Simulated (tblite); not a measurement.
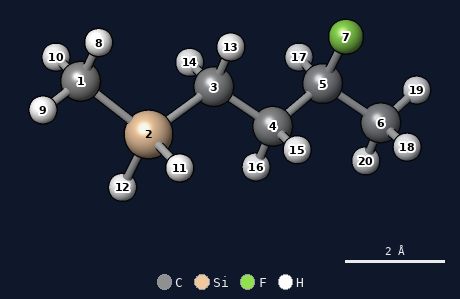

This is the input geometry for a relaxation of C5H13FSi. A ball-and-stick model, seen at a tilt.

All numbers below come from tblite, GFN2-xTB geometry optimisation, gas phase.

```xyz
20

C    -3.5700    0.2497   -0.3513
Si   -2.0478   -0.4425    0.3984
C    -0.4902    0.2346   -0.4073
C     0.8256   -0.2642    0.1606
C     2.0222    0.3397   -0.5474
C     3.3373   -0.1737   -0.0108
F     1.9937    1.6950   -0.3801
H    -3.6033    1.3460   -0.2416
H    -4.4692   -0.1580    0.1296
H    -3.6381    0.0160   -1.4133
H    -2.0116   -0.1344    1.8569
H    -2.0462   -1.9284    0.2675
H    -0.5364    1.3329   -0.3239
H    -0.5386   -0.0051   -1.4817
H     0.8754   -0.0047    1.2367
H     0.8701   -1.3644    0.1083
H     1.9667    0.1521   -1.6280
H     3.4415    0.0613    1.0555
H     4.1771    0.3131   -0.5192
H     3.4366   -1.2544   -0.1289
```

### Where does the relaxation end?

The atom that moves furthest after the best rigid fit is H18 (0.085 Å). Largest moves by element: H 0.085 Å, Si 0.059 Å, F 0.041 Å, C 0.037 Å. Among the contacts that change: C1–Si2 1.833 → 1.896 Å, Si2–C3 1.880 → 1.903 Å, Si2–H11 1.491 → 1.469 Å, C5–F7 1.366 → 1.388 Å. Bond angles that change, for instance: Si2–C3–C4 116.1° → 112.7°, C1–Si2–C3 112.1° → 109.0°, Si2–C3–H13 107.0° → 110.0°. After 45 geometry steps the energy has fallen by 0.117 eV. Cost: 0.3 s on 1 thread of Arm Neoverse V1 (shared host).

The structure at the end:

```xyz
20

C    -3.5917    0.2488   -0.3466
Si   -2.0263   -0.4738    0.4430
C    -0.5004    0.2400   -0.4426
C     0.8120   -0.2478    0.1601
C     2.0314    0.3480   -0.5386
C     3.3450   -0.1902    0.0067
F     2.0181    1.7245   -0.3647
H    -3.6228    1.3300   -0.2458
H    -4.4834   -0.1497    0.1266
H    -3.6506    0.0161   -1.4061
H    -1.9720   -0.1280    1.8695
H    -2.0201   -1.9388    0.3131
H    -0.5176    1.3302   -0.3961
H    -0.5221   -0.0239   -1.5023
H     0.8544    0.0252    1.2159
H     0.8766   -1.3344    0.0895
H     1.9677    0.1946   -1.6245
H     3.4021   -0.0106    1.0776
H     4.1825    0.3081   -0.4752
H     3.4118   -1.2577   -0.1796
```

After the run, drawn alike:

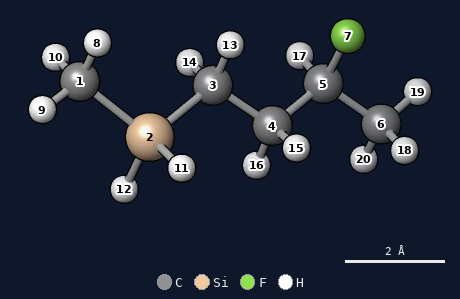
